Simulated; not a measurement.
## PtSe2 monolayer (1T): optical mode 4 Eu to Au single part against strain, fitted and tested on a withheld row

System: PtSe2 monolayer (1T), 1 Pt and 2 Se in the cell. From the study “PtSe2 monolayer (1T): modes against uniaxial strain along a, the zigzag direction, with the width clamped”.

Method: DFT PBE, scalar-relativistic, plane waves, PAW; PAW set soft_1. Settings shared by all rows: cutoff 420 eV. The width is clamped, so the contraction across the strain that a free sheet shows is left out. These are harmonic frequencies at zero temperature: anharmonic shifts, linewidths and thermal expansion are left out. Spin-orbit coupling is left out, which can matter for the heavy elements here. The starting cell was built on a prototype and not taken from a measurement. Only the zone centre was solved, so an instability at another wavevector cannot show here. In a sheet the LO-TO splitting vanishes at the zone centre, so no such term is missing here.

Optical modes are counted from below at rest and tracked from member to member by their patterns, and modes that stay within 0.3 cm⁻¹ of each other stand once; the cell is clamped and the atoms are relaxed.

The table, with one value held back:

```csv
strain (%),optical mode 4 Eu to Au single part (cm⁻¹)
-3,223.38
-2,220.59
-1,217.46
0,?
1,210.26
2,206.23
3,201.95
4,197.44
5,192.72
```

**Question.** What optical mode 4 Eu to Au single part should the row at strain = 0 % hold? Fit a suitable law to the other rows.

**Law.** A mode that keeps its pattern shifts smoothly with strain, linearly at first; a cubic holds the slope and its change. In symbols, ω = c0 + c1 x + c2 x² + c3 x³, x in %, with optical mode 4 Eu to Au single part in cm⁻¹.

**Fit.** Least squares on 8 rows gives c0 = 214.008, c1 = -3.605, c2 = -0.14923 and c3 = 0.0037401.

```
strain (%)  computed      fit  computed − fit
        -3    223.38  223.379           0.001
        -2    220.59  220.591          -0.001
        -1    217.46  217.460           0.000
         1    210.26  210.258           0.002
         2    206.23  206.231          -0.001
         3    201.95  201.951          -0.001
         4    197.44  197.440           0.000
         5    192.72  192.720           0.000
```

At zero strain the mode shifts by -3.6 cm⁻¹, or -1.68 %, for each percent of strain.

**Prediction.** At strain = 0 % the law predicts 214.008 cm⁻¹. The computed value is 214.00 cm⁻¹, 0.008 below the prediction (under 0.1 % of it). The row lies between fitted rows, so this is an interpolation. The miss is 6.9 times the rms residual of the fit, 0.001.

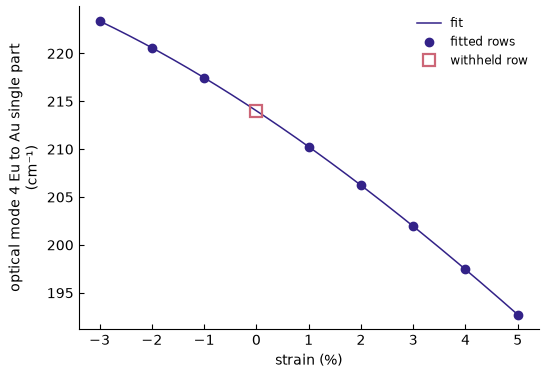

The rows, the fitted law and the withheld row.

Measured cost of this study's runs, whether or not they are used above (PBE, PtSe2, 3 atoms, cutoff 420 eV), all on 4 threads of Arm Neoverse V2, shared host:

| run | k-mesh | runs | wall time |
| --- | --- | --- | --- |
| cell relaxation | 6×6×1 | 1 | 7.7 s |
| cell relaxation | 9×9×1 | 2 | 9.1 to 11 s each |
| DFPT phonons | 9×9×1 | 9 | 53 to 78 s each |
| relaxation of atoms | 9×9×1 | 8 | 15 to 18 s each |

[Logs are printed without paths, hosts, clocks, repeated set-up lines and the standing remarks that a program may print on its own settings, such as how far it seeks lower states.]

[Hosts, paths, dates, database ids (printed as entryN), source tags and the programs' standing remarks are cut or masked in the printed files.]
